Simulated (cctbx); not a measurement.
# What bonding does to the structure factors of HfO₂

HfO₂ in the cubic space group Fm3̄m, a = 5.097 Å. Static structure factors of the conventional cell, from a density by PBE in GPAW (a 550 eV cutoff and 6 × 6 × 6 k-points), are set against those of free spherical atoms at the same places. The geometry is the one relaxed with PBE. The right panel gives the relative changes of the structure factors for X-rays and for electrons, without the weakest reflections.

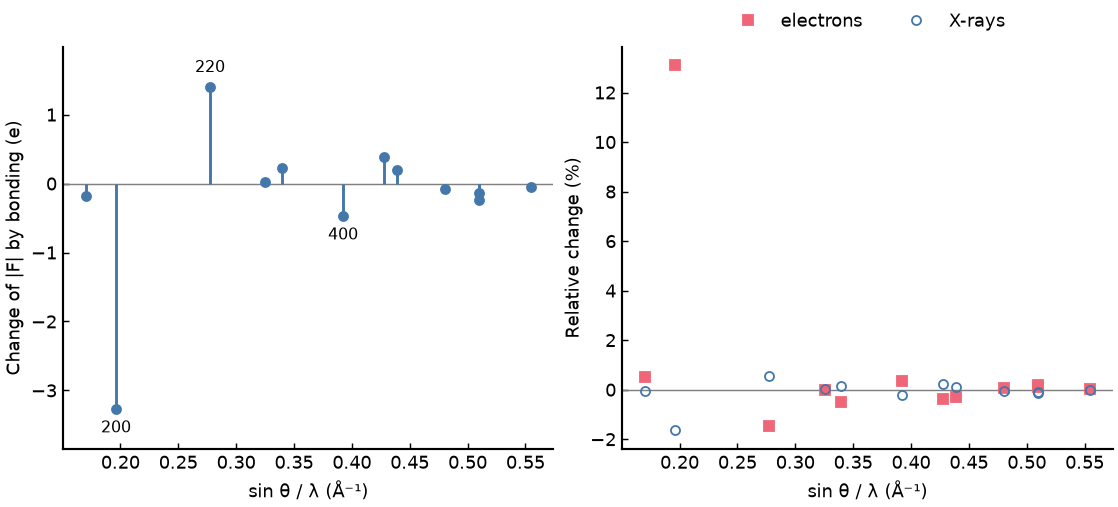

Among the reflections shown the largest change is on 200: |F| goes from 198.99 to 195.72 e, a change of −1.6 %. Past 0.34 Å⁻¹ no reflection shown changes by more than 0.48 e. The outer electrons, which bonding moves, are spread out in space, so they scatter to low angles; the compact cores rule the rest. Electrons feel the nuclei and the electrons together, and at low angles the two nearly cancel, so the same change of density weighs more: for electrons the structure factor of 200 changes by 13.1 %, for X-rays by −1.6 %.

| reflection | d (Å) | free atoms (e) | crystal (e) | change (e) |
| --- | --- | --- | --- | --- |
| 111 | 2.943 | 251.54 | 251.35 | −0.183 |
| 200 | 2.549 | 198.99 | 195.72 | −3.272 |
| 220 | 1.802 | 256.94 | 258.34 | 1.405 |
| 311 | 1.537 | 209.17 | 209.19 | 0.019 |
| 222 | 1.472 | 176.63 | 176.86 | 0.233 |
| 400 | 1.274 | 216.97 | 216.50 | −0.474 |
| 331 | 1.169 | 184.07 | 184.47 | 0.391 |
| 420 | 1.140 | 159.82 | 160.01 | 0.193 |

Pure HfO₂ takes this form only at high temperature.

Values given without a source come from calculations.

Measured cost of this study's runs, whether or not they are used above (HfO2), on shared hosts:

| program | run | level | atoms | k-mesh | cutoff | hardware | wall time |
| --- | --- | --- | --- | --- | --- | --- | --- |
| GPAW | SCF and density | PBE | 3 | 6×6×6 | 550 eV | 4 MPI ranks of Arm Neoverse N1 | 9.4 s |
| cctbx | structure factors | – | – | – | – | 1 thread of Arm Neoverse N1 | 0.38 s |

Each time is that of one step. Some steps read the files of earlier runs, which need not all be listed here.
